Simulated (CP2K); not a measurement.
**C3HOS− (SMILES C#CC(=O)[S-]): MNDOD**

What is the vertical ionisation energy of C3HOS− at MNDOD? 

The calculation is run with CP2K 2026.2.

2 further runs of the same task are left out: 2 that didn't finish.

## (1) The structure to begin with

C3HOS− has 6 atoms, charge -1, and is taken as a singlet. SMILES: `C#CC(=O)[S-]`. The coordinates come from a GFN2-xTB relaxation.

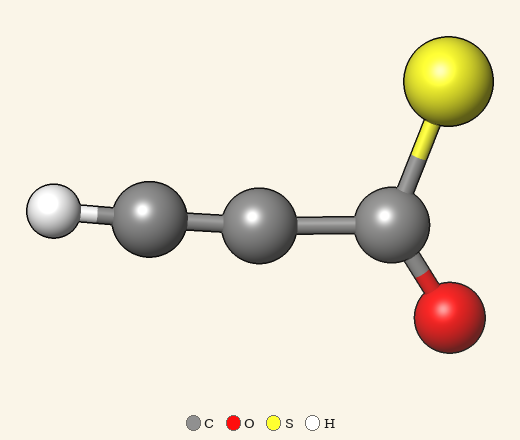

Viewed from a chosen angle; carbon grey, oxygen red, sulfur yellow, hydrogen white.

## (2) Energy and gradient at MNDOD

Input file molecule.xyz:

```xyz
6

C      0.407900     0.025620     1.502150
C      0.051940    -0.109140     0.360830
C     -0.344310    -0.181390    -1.028390
O     -0.872510    -1.182210    -1.507980
S      0.029890     1.277060    -1.820640
H      0.727100     0.170050     2.494030
```

Input file gas.inp:

```
&GLOBAL
    PROJECT_NAME gas
    RUN_TYPE ENERGY_FORCE
    PRINT_LEVEL MEDIUM
&END

&FORCE_EVAL
    METHOD Quickstep
    &DFT
        CHARGE -1
        ! Quickstep
        &QS
            METHOD MNDOD
            EPS_DEFAULT 1.0E-10
            &SE
                &COULOMB
                    CUTOFF [angstrom] 50
                    RC_RANGE [angstrom] 0
                &END
                &EXCHANGE
                    CUTOFF [angstrom] 50
                    RC_RANGE [angstrom] 0
                &END
            &END
        &END
        &POISSON
            PERIODIC NONE
            POISSON_SOLVER ANALYTIC
        &END
        ! self-consistent field
        &SCF
            SCF_GUESS ATOMIC
            EPS_SCF 1.0E-07
            MAX_SCF 80
            ADDED_MOS 2
            &DIAGONALIZATION
                ALGORITHM STANDARD
            &END
            &MIXING
                METHOD DIRECT_P_MIXING
                ALPHA 0.4
            &END
        &END
        &PRINT
            &MOMENTS
                PERIODIC F
                REFERENCE COM
                MAX_MOMENT 1
            &END
            &MO ON
                ENERGIES T
                OCCUPATION_NUMBERS T
                NDIGITS 6
                &EACH
                    QS_SCF 0
                &END
                ADD_LAST NUMERIC
            &END
            &HIRSHFELD OFF
            &END
        &END
    &END
    &SUBSYS
        &CELL
            ABC 9.6 10.5 12.3
            PERIODIC NONE
        &END
        &TOPOLOGY
            COORD_FILE_NAME molecule.xyz
            COORD_FILE_FORMAT XYZ
            &CENTER_COORDINATES
            &END
        &END
    &END
    ! extra output
    &PRINT
        &FORCES ON
        &END
    &END
&END
```

Command:

```bash
$ OMP_NUM_THREADS=1 cp2k.psmp gas.inp > gas.out
```

Log:

```text
CP2K| version string:                                       CP2K version 2026.2
[...]
 GLOBAL| Method name                                                        CP2K
[...]
 GLOBAL| Run type                                                   ENERGY_FORCE
[...]
                             - Atoms:                                          6
[...]
                             - Spherical basis functions:                     26
[...]
 Number of electrons:                                                         26
[...]
     1 P_Mix/Diag. 0.40E+00    0.0     0.95205350       -27.0371283572 -2.70E+01
[...]
    21 DIIS/Diag.  0.40E-07    0.0     0.00000007       -33.3303804454  2.84E-14
  *** SCF run converged in    21 steps ***
  Core-core repulsion energy [eV]:                           1505.09585741680098
  Core Hamiltonian energy [eV]:                             -1509.34620227887558
  Two-electron integral energy [eV]:                        -1805.43086304809322
  Electronic energy [eV]:                                   -2412.06163380292219
  Total energy [eV]:                                         -906.96577638612132
  Atomic reference energy [eV]:                               906.90822866221595
  Heat of formation [kcal/mol]:                                -1.32708214488157
[...]
 SE_DIPOLE| Moment [Debye]         -0.58054825       1.59789497      -4.61195926
 SE_DIPOLE| Derivative [a.u.]       0.00000000       0.00000000       0.00000000
 ENERGY| Total FORCE_EVAL ( QS ) energy [hartree]            -33.330380445447211
 FORCES| Atomic forces [hartree/bohr]
 FORCES|   Atom     x               y               z               |f|
 FORCES|      1 -1.11658588E-03 -1.09372369E-06 -3.88715387E-03   4.04434548E-03
 FORCES|      2  5.64260499E-03 -5.52930847E-03  2.94483286E-02   3.04896097E-02
 FORCES|      3  8.70952665E-03  1.96784981E-02  3.42902686E-03   2.17912223E-02
 FORCES|      4 -1.28144851E-02 -2.46291094E-02 -1.12573465E-02   2.99588369E-02
 FORCES|      5  8.61686439E-04  1.18175282E-02 -1.47243810E-02   1.88998379E-02
 FORCES|      6 -1.28274715E-03 -1.33651471E-03 -3.00847403E-03   3.53307625E-03
 FORCES| Sum     3.60822483E-16 -4.99600361E-16 -1.11022302E-16
 FORCES| Total atomic force                                       6.26194328E-16
[...]
```

It took 0.49 s on 1 thread of Arm Neoverse N1, shared host; peak memory 0.14 GiB.

## (3) Doublet neutral C3HOS at the same level

molecule.xyz is that of step 2.

Input file qs.inp:

```
&GLOBAL
 PROJECT qs
 RUN_TYPE ENERGY_FORCE
 PRINT_LEVEL MEDIUM
&END GLOBAL

&FORCE_EVAL
 METHOD QUICKSTEP
 &DFT
  MULTIPLICITY 2
  UNRESTRICTED_KOHN_SHAM T
  &QS
   METHOD MNDOD
   EPS_DEFAULT 1.0E-10
   &SE
    &COULOMB
     CUTOFF [angstrom] 50
     RC_RANGE [angstrom] 0
    &END COULOMB
    &EXCHANGE
     CUTOFF [angstrom] 50
     RC_RANGE [angstrom] 0
    &END EXCHANGE
   &END SE
  &END QS
  &POISSON
   PERIODIC NONE
   POISSON_SOLVER ANALYTIC
  &END POISSON
  &SCF
   SCF_GUESS ATOMIC
   EPS_SCF 1.0E-07
   MAX_SCF 80
   ADDED_MOS 8
   &DIAGONALIZATION
    ALGORITHM STANDARD
   &END DIAGONALIZATION
   &MIXING
    METHOD DIRECT_P_MIXING
    ALPHA 0.4
   &END MIXING
  &END SCF
  &PRINT
   &MOMENTS
    PERIODIC F
    REFERENCE COM
    MAX_MOMENT 1
   &END MOMENTS
   &MO ON
    ENERGIES T
    OCCUPATION_NUMBERS T
    NDIGITS 6
    &EACH
     QS_SCF 0
    &END EACH
    ADD_LAST NUMERIC
   &END MO
   &HIRSHFELD OFF
   &END HIRSHFELD
  &END PRINT
 &END DFT
 &SUBSYS
  &CELL
   ABC 9.6 10.5 12.3
   PERIODIC NONE
  &END CELL
  &TOPOLOGY
   COORD_FILE_NAME molecule.xyz
   COORD_FILE_FORMAT XYZ
   &CENTER_COORDINATES
   &END CENTER_COORDINATES
  &END TOPOLOGY
 &END SUBSYS
 &PRINT
  &FORCES ON
  &END FORCES
 &END PRINT
&END FORCE_EVAL
```

Command:

```bash
$ OMP_NUM_THREADS=1 cp2k.psmp qs.inp > qs.out
```

Log:

```text
CP2K| version string:                                       CP2K version 2026.2
[...]
 GLOBAL| Method name                                                        CP2K
[...]
 GLOBAL| Run type                                                   ENERGY_FORCE
[...]
                             - Atoms:                                          6
[...]
                             - Spherical basis functions:                     26
[...]
 Number of electrons:                                                         13
[...]
     1 P_Mix/Diag. 0.40E+00    0.0     0.47834311       -26.9927291068 -2.70E+01
[...]
    58 DIIS/Diag.  0.11E-06    0.0     0.00000010       -33.2320870435 -8.53E-14
  *** SCF run converged in    58 steps ***
  Core-core repulsion energy [eV]:                           1505.09585741680098
  Core Hamiltonian energy [eV]:                             -1458.24626978566425
  Two-electron integral energy [eV]:                        -1902.28132905131611
  Electronic energy [eV]:                                   -2409.38693431132197
  Total energy [eV]:                                         -904.29107689452132
  Atomic reference energy [eV]:                               906.90822866221595
  Heat of formation [kcal/mol]:                                60.35295830401471
[...]
 SE_DIPOLE| Moment [Debye]         -1.25602682      -1.85033842      -1.94599584
 SE_DIPOLE| Derivative [a.u.]       0.00000000       0.00000000       0.00000000
 ENERGY| Total FORCE_EVAL ( QS ) energy [hartree]            -33.232087043476263
 FORCES| Atomic forces [hartree/bohr]
 FORCES|   Atom     x               y               z               |f|
 FORCES|      1 -3.15742194E-03 -1.31445026E-03 -9.60433096E-03   1.01951099E-02
 FORCES|      2  5.89868327E-03  3.38363340E-03  1.69068795E-02   1.82232274E-02
 FORCES|      3 -3.25523167E-03 -2.62203570E-02  2.76961648E-02   3.82776854E-02
 FORCES|      4 -3.96517698E-03 -3.28794780E-03 -1.01415372E-02   1.13747090E-02
 FORCES|      5  5.07473431E-03  2.94808168E-02 -2.55138394E-02   3.93170127E-02
 FORCES|      6 -5.95586990E-04 -2.04169510E-03  6.56663174E-04   2.22585922E-03
 FORCES| Sum     1.11022302E-16 -3.22658567E-16 -1.11022302E-16
 FORCES| Total atomic force                                       3.58832069E-16
[...]
```

Run time: 0.67 s. Hardware: 1 thread of Arm Neoverse N1, shared host; peak memory 0.14 GiB.

## (4) Outcome

Level: MNDOD.

| quantity | value |
| --- | --- |
| singlet C3HOS−: total energy | -33.33038 Eh |
| singlet C3HOS−: HOMO energy | -3.11 eV |
| singlet C3HOS−: LUMO energy | 5.03 eV |
| singlet C3HOS−: HOMO–LUMO gap | 8.15 eV |
| singlet C3HOS−: heat of formation at this unrelaxed shape | -1.3 kcal/mol |
| singlet C3HOS−: largest force on an atom | 1.568 eV/Å |
| doublet neutral C3HOS: total energy | -33.23209 Eh |
| doublet neutral C3HOS: dipole moment | 2.96 D |
| doublet neutral C3HOS: HOMO energy (highest over α and β) | -9.45 eV |
| doublet neutral C3HOS: LUMO energy (lowest over α and β) | -2.26 eV |
| doublet neutral C3HOS: heat of formation at this unrelaxed shape | 60.4 kcal/mol |
| doublet neutral C3HOS: largest force on an atom | 2.022 eV/Å |
| vertical detachment energy (to the doublet neutral) | 2.675 eV |

In words: The vertical ionisation energy comes to 2.67 eV (258 kJ/mol). The largest force (singlet C3HOS−) is 1.57 eV/Å: the shape isn't a stationary point for this species at this level.
